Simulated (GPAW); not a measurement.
# Magnetic state of free-standing triangular Ni monolayer, spacing 2.356 A from several starts

Wanted: the moments of free-standing triangular Ni monolayer, spacing 2.356 A and the energy of each order that was tried.

Program: GPAW 26.7.0. Level of theory: PBE; plane waves with GPAW's PAW setups, scalar-relativistic. Results are calculated unless marked as measured.

### Step 1. Set-up

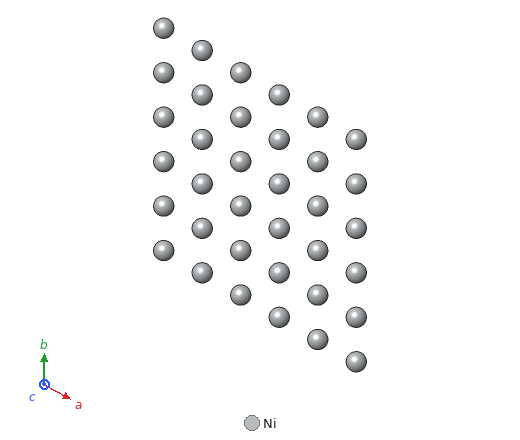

The starting structure, seen from above (nickel light grey). 5×5×1 cells are drawn. Some periodic images of atoms are drawn too.

The cell holds 1 atom: 1 Ni. Its edges and angles: a = 2.356 Å, b = 2.356 Å, c = 14.000 Å, α = 90.0°, β = 90.0°, γ = 120.0°. model lattice. Vacuum lies along c.

### Step 2. Start 1: ferro +

Parallel moments need no larger cell; this start tests for a ferromagnetic state only.

order1.py reads:

```python
import json
import numpy as np
from ase import Atoms
from ase.parallel import paropen, parprint
from gpaw import GPAW

atoms = Atoms(['Ni'],
    cell=[[2.356, 0.0, 0.0],
         [-1.178, 2.040356, 0.0],
         [0.0, 0.0, 14.0]],
    scaled_positions=[[0.0, 0.0, 0.5]],
    pbc=True,
    magmoms=[1.0])
atoms.calc = GPAW(mode={'name': 'pw', 'ecut': 550},
    xc='PBE',
    kpts={'size': (14, 14, 1), 'gamma': True},
    occupations={'name': 'fermi-dirac', 'width': 0.05},
    convergence={'density': 1e-05, 'energy': 1e-05},
    maxiter=200,
    symmetry={'tolerance': 1e-4},
    txt='order1.txt')
e = atoms.get_potential_energy(force_consistent=True)
res = {'free_energy': e, 'energy_sigma0': atoms.get_potential_energy(), 'fermi_energy': atoms.calc.get_fermi_level()}
res['moments'] = atoms.get_magnetic_moments().tolist()
res['total'] = atoms.get_magnetic_moment()
parprint('site moments (muB):', np.round(res['moments'], 3))
parprint(f"total moment: {res['total']:.3f} muB")
parprint(f'free energy: {e:.6f} eV')
atoms.calc.write('order1.gpw')
with paropen('results.json', 'w') as f:
    json.dump(res, f)
```

Run with:

```console
$ OMP_NUM_THREADS=1 python3 order1.py > order1.log
```

Numbers of over 12 decimals in the logs are rounded to 6 here.

The log of the run:

```text
site moments (muB): [0.968]
total moment: 0.912 muB
free energy: -6.106781 eV

--- order1.txt ---
Input parameters:
  mode=PW(ecut=550),
  convergence={'density': 1e-05, 'energy': 1e-05},
  kpts=MonkhorstPack(size=(14, 14, 1), gamma=True),
  maxiter=200,
  occupations=Occupations(name='fermi-dirac', width=0.05),
  symmetry=Symmetry(tolerance=0.0001),
  xc=XC(name='PBE')

Diagonalizing LCAO Hamiltonian
Converting LCAO to pw mode

       Ni

Atoms  # Å, Bohr magnetons
|   | symbol |        x |        y |        z |    initial magnetic moments |
|---|--------|----------|----------|----------|-----------------------------|
| 0 |     Ni | 0.000000 | 0.000000 | 7.000000 | ( 0.0000,  0.0000,  1.0000) |

Unit cell  # Å
| periodic |         x |        y |         z |   lengths |     angles |
|----------|-----------|----------|-----------|-----------|------------|
|      yes |  2.356000 | 0.000000 |  0.000000 |  2.356000 |  90.000000 |
|      yes | -1.178000 | 2.040356 |  0.000000 |  2.356000 |  90.000000 |
|      yes |  0.000000 | 0.000000 | 14.000000 | 14.000000 | 119.999998 |

Number of symmetries: 24

BZ-sampling:
  Number of BZ points: 196
  Number of IBZ points: 24

  Monkhorst-Pack size: [14, 14, 1]
  Monkhorst-Pack shift: [0.035714, 0.035714, 0.0]

K-points  # in reciprocal-cell coordinates
|     |                                coordinates |     weight |
|-----|--------------------------------------------|------------|
|   0 | (  0.00000000,   0.00000000,   0.00000000) | 0.00510204 |
|   1 | (  0.07142857,   0.00000000,   0.00000000) | 0.03061224 |
|   2 | (  0.14285714,  -0.07142857,   0.00000000) | 0.03061224 |
|   3 | (  0.14285714,   0.00000000,   0.00000000) | 0.03061224 |
|   4 | (  0.21428571,  -0.07142857,   0.00000000) | 0.06122449 |
|   5 | (  0.21428571,   0.00000000,   0.00000000) | 0.03061224 |
|   6 | (  0.28571429,  -0.14285714,   0.00000000) | 0.03061224 |
|   7 | (  0.28571429,  -0.07142857,   0.00000000) | 0.06122449 |
|   8 | (  0.28571429,   0.00000000,   0.00000000) | 0.03061224 |
|   9 | (  0.35714286,  -0.14285714,   0.00000000) | 0.06122449 |
| ... |                                            |            |
|  23 | (  0.50000000,   0.50000000,   0.00000000) | 0.01530612 |

Plane wave coefficients: 2005
Cutoff: 550.0 eV

Spin-components: 2 (collinear spins)
Bands:           12
Projectors:      6
Spin-degeneracy: 1
Datatype:        complex128

Parallelization:
  kpt:    1
  domain: 1
  band:   1

Density:
  Valence electrons: 16.0
  Components: 2
  Grid points: [14 14 80]
  Charge: 0.0  # |e|

Potential:
  Grid points: [14 14 80]

species:
  Ni:
    name:    Nickel
    Z:       28.0
    valence: 16
    core:    12
    charge:  0.0  # [|e|]
    compensation charges:
      type: gauss
      rc: 0.36  # [Å]
      lmax: 2
    cutoffs:
      filter: 2.14  # [Å]
      core: 1.98  # [Å]
    projectors
    | kind |    occ | energy [eV] | rcut [Å] |
    |------|--------|-------------|----------|
    |   4s |  2.000 |      -5.642 |    1.164 |
    |   3p |  6.000 |     -71.394 |    1.207 |
    |   4p |  0.000 |      -1.226 |    1.207 |
    |   3d |  8.000 |      -8.875 |    1.138 |
    |    s |        |      21.570 |    1.164 |
    |    d |        |      18.337 |    1.138 |

    Using partial waves for Ni as LCAO basis

Reference energy: -41367.998447  # eV

eigensolver:
  PPCG
  Converge bands: occupied
  niter=2

density mixing:
  MSR1-Mixer
  Pratt-step length: 0.05
  Maximum mixing coefficient: 0.75
  Old densities: 10
  SVD Regularization: 0.005
  Good broyden scale: 1.0
  Trust region scale: 1.0
  Backstep threshold: 4.0
  History deletion threshold: 6.0
  Fourier metric: weight=20.0, sigma=0.015

occupation numbers:
  Fermi-Dirac:
    width: 0.0500  # eV

poisson solver:
  ecut: 4400.0  # eV

xc functional:
  name: PBE with 2 nearest neighbor stencil

convergence criteria:
- Maximum integral of absolute [dens]ity change: 1e-05 electrons / valence electron
- Maximum [total energy] change in last 3 cyles: 1e-05 eV / valence electron
- Maximum integral of absolute [eigenst]ate change: 4e-08 eV^2 / valence electron
maximum number of iterations: 200

SCF iterations
|iter     |      energy | eigst |  dens |  magmom |
|---------|-------------|-------|-------|---------|
|iter:   1|       0s |   -6.408910 | +0.44 |       |  +1.0009|
|iter:   2|       1s |   -6.262807 | -0.68 | -1.10 |  +0.9829|
|iter:   3|       2s |   -6.070824 | -1.48 | -1.22 |  +0.9363|
|iter:   4|       3s |   -6.066574 | -2.34 | -1.66 |  +0.9227|
|iter:   5|       4s |   -6.081545 | -2.35 | -1.82 |  +0.9064|
|iter:   6|       5s |   -6.089373 | -3.14 | -2.14 |  +0.9021|
|iter:   7|       6s |   -6.098489 | -3.11 | -2.27 |  +0.8990|
|iter:   8|       7s |   -6.098794 | -3.91 | -2.40 |  +0.9000|
|iter:   9|       8s |   -6.098937 | -4.38 | -2.67 |  +0.9038|
|iter:  10|       9s |   -6.098837c| -5.18 | -3.05 |  +0.9094|
|iter:  11|       9s |   -6.098833c| -6.00 | -3.47 |  +0.9119|
|iter:  12|      10s |   -6.098826c| -6.76 | -4.10 |  +0.9121|
|iter:  13|      11s |   -6.098828c| -7.60c| -4.77 |  +0.9122|
|iter:  14|      11s |   -6.098828c| -8.18c| -5.73c|  +0.9122|

Converged in 14 steps
Energy contributions relative to reference atoms: (reference = -41367.998447)

Energy contributions:
  Kinetic:           6.142052
  Coulomb:          -4.567097
  Zero:              0.107556
  External:          0.000000
  Xc:               -7.773387
  Entropy:          -0.015906
  Spinorbit:         0.000000
  ----------------------------
  Free energy:      -6.106781
  Extrapolated:     -6.098828

dipole moment: (-2.417141, -4.186611, 0.000002)  # |e|*Ang

Total magnetic moment: (0.000000, 0.000000, 0.912199)

Local magnetic moments
|        x |        y |        z |
|----------|----------|----------|
| 0.000000 | 0.000000 | 0.968313 |  # Ni   0

Fermi level: -3.251
Eigenvalues  # (at kpt = [0.000, 0.000, 0.000])
| band index |      eig [eV] | occ [0-1] |      eig [eV] | occ [0-1] |
|------------|---------------|-----------|---------------|-----------|
|          0 |       -67.175 |     1.000 |       -66.015 |     1.000 |
|          1 |       -67.175 |     1.000 |       -66.015 |     1.000 |
|          2 |       -66.976 |     1.000 |       -65.794 |     1.000 |
|          3 |        -9.402 |     1.000 |        -9.325 |     1.000 |
|          4 |        -5.469 |     1.000 |        -4.835 |     1.000 |
|          5 |        -5.469 |     1.000 |        -4.561 |     1.000 |
|          6 |        -5.247 |     1.000 |        -4.560 |     1.000 |
|          7 |        -4.132 |     1.000 |        -2.721 |     0.000 |
|          8 |        -4.132 |     1.000 |        -2.721 |     0.000 |
|          9 |        -2.448 |     0.000 |        -2.533 |     0.000 |
|         10 |         1.859 |     0.000 |         1.799 |     0.000 |
|         11 |         2.843 |     0.000 |         2.750 |     0.000 |

No gap
No difference between direct/indirect transitions
```

The job ended after 16 s (1 MPI rank of Intel Xeon 6975P-C (Granite Rapids), shared host; peak memory 0.18 GiB).

Spin moment in the augmentation sphere by atom:

```csv
atom,spin moment in the augmentation sphere (μB)
Ni1,0.968
```

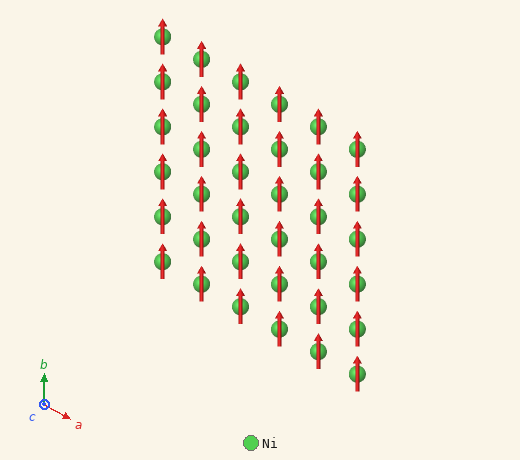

Spin moment in the augmentation sphere as arrows, the longest 0.968 μB. Up and down stand for the sign. Arrows give size and sign along the axis of quantisation, drawn up and down the page. 5×5×1 cells are drawn. Some periodic images of atoms are drawn too.

This step gave:

| Item | Value |
| --- | --- |
| magnetization | 0.9122 μB |
| final state | ferromagnetic |

After 14 cycles the largest moment stands at 0.968 μB.

### Step 3. Run 2 (antiferro q=(0,1/2,0) +-)

Reversing part of the moments tests the sign of the couplings between them.

The cell is doubled to 2 atoms to hold this order. Its mesh is chosen so that both cells sample the same points.

order2.py is the script of step 2 with these lines changed:

```diff
@@ -6,12 +6,13 @@
 
-atoms = Atoms(['Ni'],
+atoms = Atoms(['Ni', 'Ni'],
     cell=[[2.356, 0.0, 0.0],
-         [-1.178, 2.040356, 0.0],
+         [-2.356, 4.080712, 0.0],
          [0.0, 0.0, 14.0]],
-    scaled_positions=[[0.0, 0.0, 0.5]],
+    scaled_positions=[[0.0, 0.0, 0.5],
+         [0.0, 0.5, 0.5]],
     pbc=True,
-    magmoms=[1.0])
+    magmoms=[1.0, -1.0])
 atoms.calc = GPAW(mode={'name': 'pw', 'ecut': 550},
     xc='PBE',
-    kpts={'size': (14, 14, 1), 'gamma': True},
+    kpts={'size': (14, 7, 1), 'gamma': True},
     occupations={'name': 'fermi-dirac', 'width': 0.05},
@@ -20,3 +21,3 @@
     symmetry={'tolerance': 1e-4},
-    txt='order1.txt')
+    txt='order2.txt')
 e = atoms.get_potential_energy(force_consistent=True)
@@ -28,3 +29,3 @@
 parprint(f'free energy: {e:.6f} eV')
-atoms.calc.write('order1.gpw')
+atoms.calc.write('order2.gpw')
 with paropen('results.json', 'w') as f:
```

Run with:

```console
$ OMP_NUM_THREADS=1 python3 order2.py > order2.log
```

The log of the run:

```text
site moments (muB): [ 0.375 -0.375]
total moment: -0.000 muB
free energy: -12.062714 eV

--- order2.txt ---
Input parameters:
  mode=PW(ecut=550),
  convergence={'density': 1e-05, 'energy': 1e-05},
  kpts=MonkhorstPack(size=(14, 7, 1), gamma=True),
  maxiter=200,
  occupations=Occupations(name='fermi-dirac', width=0.05),
  symmetry=Symmetry(tolerance=0.0001),
  xc=XC(name='PBE')

Diagonalizing LCAO Hamiltonian
Converting LCAO to pw mode

         Ni
          Ni

Atoms  # Å, Bohr magnetons
|   | symbol |         x |        y |        z |    initial magnetic moments |
|---|--------|-----------|----------|----------|-----------------------------|
| 0 |     Ni |  0.000000 | 0.000000 | 7.000000 | ( 0.0000,  0.0000,  1.0000) |
| 1 |     Ni | -1.178000 | 2.040356 | 7.000000 | ( 0.0000,  0.0000, -1.0000) |

Unit cell  # Å
| periodic |         x |        y |         z |   lengths |     angles |
|----------|-----------|----------|-----------|-----------|------------|
|      yes |  2.356000 | 0.000000 |  0.000000 |  2.356000 |  90.000000 |
|      yes | -2.356000 | 4.080712 |  0.000000 |  4.712000 |  90.000000 |
|      yes |  0.000000 | 0.000000 | 14.000000 | 14.000000 | 119.999998 |

Number of symmetries: 4

BZ-sampling:
  Number of BZ points: 98
  Number of IBZ points: 50

  Monkhorst-Pack size: [14, 7, 1]
  Monkhorst-Pack shift: [0.035714, 0.0, 0.0]

Plane wave coefficients: 3996
Cutoff: 550.0 eV

Spin-components: 2 (collinear spins)
Bands:           24
Projectors:      12
Spin-degeneracy: 1
Datatype:        complex128

Parallelization:
  kpt:    1
  domain: 1
  band:   1

Density:
  Valence electrons: 32.0
  Components: 2
  Grid points: [14 27 80]
  Charge: 0.0  # |e|

Potential:
  Grid points: [14 27 80]

[... setups left out ...]
Reference energy: -82735.996895  # eV

eigensolver:
  PPCG
  Converge bands: occupied
  niter=2

density mixing:
  MSR1-Mixer
  Pratt-step length: 0.05
  Maximum mixing coefficient: 0.75
  Old densities: 10
  SVD Regularization: 0.005
  Good broyden scale: 1.0
  Trust region scale: 1.0
  Backstep threshold: 4.0
  History deletion threshold: 6.0
  Fourier metric: weight=20.0, sigma=0.015

occupation numbers:
  Fermi-Dirac:
    width: 0.0500  # eV

poisson solver:
  ecut: 4400.0  # eV

xc functional:
  name: PBE with 2 nearest neighbor stencil

convergence criteria:
- Maximum integral of absolute [dens]ity change: 1e-05 electrons / valence electron
- Maximum [total energy] change in last 3 cyles: 1e-05 eV / valence electron
- Maximum integral of absolute [eigenst]ate change: 4e-08 eV^2 / valence electron
maximum number of iterations: 200

SCF iterations
|iter     |      energy | eigst |  dens |  magmom |
|---------|-------------|-------|-------|---------|
|iter:   1|       0s |  -12.692330 | +0.44 |       |  -0.0000|
|iter:   2|       7s |  -12.410913 | -0.57 | -1.10 |  -0.0000|
|iter:   3|      14s |  -11.976862 | -1.41 | -1.18 |  -0.0000|
|iter:   4|      22s |  -11.993779 | -2.28 | -1.53 |  +0.0008|
|iter:   5|      29s |  -12.078393 | -2.32 | -1.66 |  -0.0171|
|iter:   6|      37s |  -12.024253 | -2.78 | -1.43 |  +0.0025|
|iter:   7|      44s |  -12.031206 | -3.25 | -1.89 |  -0.0006|
|iter:   8|      52s |  -12.037014 | -3.37 | -2.14 |  +0.0010|
|iter:   9|      60s |  -12.038627 | -3.77 | -2.38 |  +0.0091|
|iter:  10|      67s |  -12.038464 | -4.65 | -2.62 |  +0.0077|
|iter:  11|      75s |  -12.038429c| -5.08 | -3.06 |  +0.0102|
|iter:  12|      83s |  -12.038420c| -6.04 | -3.40 |  +0.0122|
|iter:  13|      91s |  -12.038417c| -5.74 | -3.42 |  +0.0235|
|iter:  14|      99s |  -12.038437c| -6.79 | -3.18 |  +0.0247|
|iter:  15|     106s |  -12.038465c| -5.72 | -3.15 |  +0.0202|
|iter:  16|     114s |  -12.038423c| -5.81 | -3.20 |  +0.0211|
|iter:  17|     121s |  -12.038475c| -5.81 | -3.25 |  +0.0191|
|iter:  18|     129s |  -12.038432c| -5.91 | -3.21 |  +0.0219|
|iter:  19|     136s |  -12.038477c| -5.91 | -3.30 |  +0.0305|
|iter:  20|     144s |  -12.038432c| -5.78 | -3.25 |  +0.0190|
|iter:  21|     151s |  -12.038421c| -6.11 | -3.39 |  +0.0091|
|iter:  22|     158s |  -12.038400c| -6.77 | -3.66 |  +0.0061|
|iter:  23|     166s |  -12.038384c| -6.96 | -3.79 |  +0.0029|
|iter:  24|     173s |  -12.038377c| -7.45c| -4.13 |  +0.0010|
|iter:  25|     181s |  -12.038373c| -7.91c| -4.66 |  -0.0001|
|iter:  26|     184s |  -12.038369c| -7.70c| -5.03c|  -0.0002|

Converged in 26 steps
Energy contributions relative to reference atoms: (reference = -82735.996895)

Energy contributions:
  Kinetic:          10.994462
  Coulomb:          -7.833490
  Zero:              0.217164
  External:          0.000000
  Xc:              -15.392159
  Entropy:          -0.048691
  Spinorbit:         0.000000
  ----------------------------
  Free energy:     -12.062714
  Extrapolated:    -12.038369

dipole moment: (-4.816066, -8.341671, 0.000007)  # |e|*Ang

Total magnetic moment: (0.000000, 0.000000, -0.000231)

Local magnetic moments
|        x |        y |         z |
|----------|----------|-----------|
| 0.000000 | 0.000000 |  0.374675 |  # Ni   0
| 0.000000 | 0.000000 | -0.374910 |  # Ni   1

Fermi level: -3.352
Eigenvalues  # (at kpt = [0.000, 0.000, 0.000])
| band index |      eig [eV] | occ [0-1] |      eig [eV] | occ [0-1] |
|------------|---------------|-----------|---------------|-----------|
|          0 |       -66.939 |     1.000 |       -66.939 |     1.000 |
|        ... |               |           |               |           |
|          6 |        -9.341 |     1.000 |        -9.341 |     1.000 |
|          7 |        -7.157 |     1.000 |        -7.157 |     1.000 |
|          8 |        -5.567 |     1.000 |        -5.567 |     1.000 |
|          9 |        -5.054 |     1.000 |        -5.054 |     1.000 |
|         10 |        -5.043 |     1.000 |        -5.043 |     1.000 |
|         11 |        -4.863 |     1.000 |        -4.863 |     1.000 |
|         12 |        -3.935 |     1.000 |        -3.935 |     1.000 |
|         13 |        -3.582 |     0.990 |        -3.582 |     0.990 |
|         14 |        -3.195 |     0.042 |        -3.196 |     0.042 |
|         15 |        -3.018 |     0.001 |        -3.018 |     0.001 |
|         16 |        -2.885 |     0.000 |        -2.885 |     0.000 |
|         17 |        -2.450 |     0.000 |        -2.450 |     0.000 |
|         18 |        -0.673 |     0.000 |        -0.673 |     0.000 |
|         19 |         1.825 |     0.000 |         1.825 |     0.000 |
|         20 |         2.788 |     0.000 |         2.788 |     0.000 |
|         21 |         3.375 |     0.000 |         3.375 |     0.000 |
|        ... |               |           |               |           |
|         23 |         6.163 |     0.000 |         6.163 |     0.000 |

No gap
No difference between direct/indirect transitions
```

Wall time 3.3 min (1 MPI rank); peak memory 0.39 GiB.

Spin moment in the augmentation sphere by atom:

```csv
atom,spin moment in the augmentation sphere (μB)
Ni1,0.375
Ni2,-0.375
```

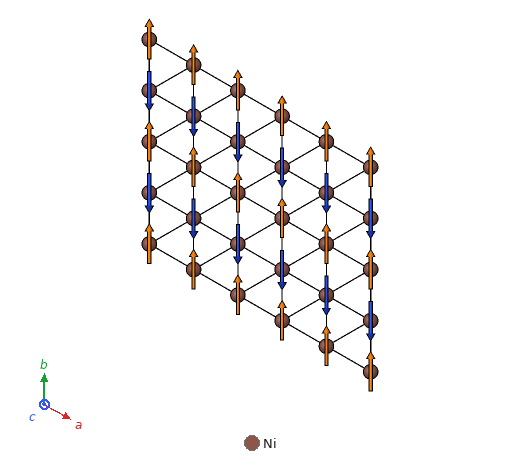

Spin moment in the augmentation sphere as arrows, the longest 0.375 μB. Up and down stand for the sign. Arrows give size and sign along the axis of quantisation, drawn up and down the page. The two directions have two colours. 5×2×1 cells are drawn. Some periodic images of atoms are drawn too.

Numbers from this step:

- magnetization: 0 μB
- final state: antiferromagnetic

It lies 75.4 meV a seeded atom over the first start, and its largest moment is 0.375 μB against 0.968 μB.

### Step 4. Run 3 (no spin polarisation)

A run without seeds gives the energy of the state without moments.

nospin.py reads:

```python
import json
import numpy as np
from ase import Atoms
from ase.parallel import paropen, parprint
from gpaw import GPAW

atoms = Atoms(['Ni'],
    cell=[[2.356, 0.0, 0.0],
         [-1.178, 2.040356, 0.0],
         [0.0, 0.0, 14.0]],
    scaled_positions=[[0.0, 0.0, 0.5]],
    pbc=True)
atoms.calc = GPAW(mode={'name': 'pw', 'ecut': 550},
    xc='PBE',
    kpts={'size': (14, 14, 1), 'gamma': True},
    occupations={'name': 'fermi-dirac', 'width': 0.05},
    convergence={'density': 1e-05, 'energy': 1e-05},
    maxiter=200,
    symmetry={'tolerance': 1e-4},
    txt='nospin.txt')
e = atoms.get_potential_energy(force_consistent=True)
res = {'free_energy': e, 'energy_sigma0': atoms.get_potential_energy(), 'fermi_energy': atoms.calc.get_fermi_level()}
parprint(f'free energy: {e:.6f} eV')
atoms.calc.write('nospin.gpw')
with paropen('results.json', 'w') as f:
    json.dump(res, f)
```

Run with:

```console
$ OMP_NUM_THREADS=1 python3 nospin.py > nospin.log
```

The log of the run:

```text
free energy: -6.016905 eV

--- nospin.txt ---
Input parameters:
  mode=PW(ecut=550),
  convergence={'density': 1e-05, 'energy': 1e-05},
  kpts=MonkhorstPack(size=(14, 14, 1), gamma=True),
  maxiter=200,
  occupations=Occupations(name='fermi-dirac', width=0.05),
  symmetry=Symmetry(tolerance=0.0001),
  xc=XC(name='PBE')

Diagonalizing LCAO Hamiltonian
Converting LCAO to pw mode

       Ni

Atoms  # Å, Bohr magnetons
[...]
|------------|---------------|-----------|
|          0 |       -66.568 |     2.000 |
|          1 |       -66.568 |     2.000 |
|          2 |       -65.982 |     2.000 |
|          3 |        -9.334 |     2.000 |
|          4 |        -5.044 |     2.000 |
[...]
|          8 |        -3.202 |     0.047 |
|          9 |        -2.442 |     0.000 |
|         10 |         1.824 |     0.000 |
|         11 |         2.787 |     0.000 |

No gap
No difference between direct/indirect transitions


[key lines of the parts left out:]
Free energy:      -6.016905
Converged in 12 steps
dipole moment: (-2.405926, -4.167187, 0.000002)  # |e|*Ang
Fermi level: -3.388
```

Wall time 7.6 s (1 MPI rank); peak memory 0.16 GiB.

Read from the output:

```yaml
final_state: non-magnetic (no spin polarisation)
```

It lies 89.9 meV a seeded atom over the first start.

### Step 5. Ranking

These are free energies at a smearing of 0.05 eV, so its entropy term is in the differences. They are divided by the number of seeded atoms, so that cells of unlike size compare. Wavevectors q in the names are fractions of the reciprocal vectors of the first run's cell.

Orders:

```csv
start,final state,typed order kept,energy over the lowest (meV a seeded atom),largest site moment (μB),net moment (μB a primitive cell),mesh matched,CPU time (s)
ferro +,ferromagnetic,yes,0,0.9683,0.9122,yes,16.34
"antiferro q=(0,1/2,0) +-",antiferromagnetic,yes,75.42,0.3749,1.16e-4,yes,196.8
no spin polarisation,non-magnetic,-,89.88,0,0,yes,7.47
```

### Step 6. What came out

| Property | Result |
| --- | --- |
| lowest state found | ferromagnetic (typed ferro +) |
| largest site moment | 0.968 μB |
| next state | antiferromagnetic, 75.4 meV a seeded atom higher |
| energy gained by spin polarisation | 89.9 meV a seeded atom |

The lowest state found is ferromagnetic, reached from the start ferro +, with moments up to 0.968 μB. The next state costs 75 meV a seeded atom. Only 3 starts are shown; other collinear patterns, canted and longer-period orders are not.

[Logs and program files are shortened in this print: banners, set-up blocks, solver, clock and traceback lines can be left out without a mark of their own.]

[Logs are printed without paths, hosts, clocks, repeated set-up lines and the standing remarks that a program may print on its own settings, such as how far it seeks lower states.]

[Hosts, paths, dates, database ids (printed as entryN), source tags and the programs' standing remarks are cut or masked in the printed files.]

[Where a cell is said to come from a database of computed structures, the database is the Materials Project.]
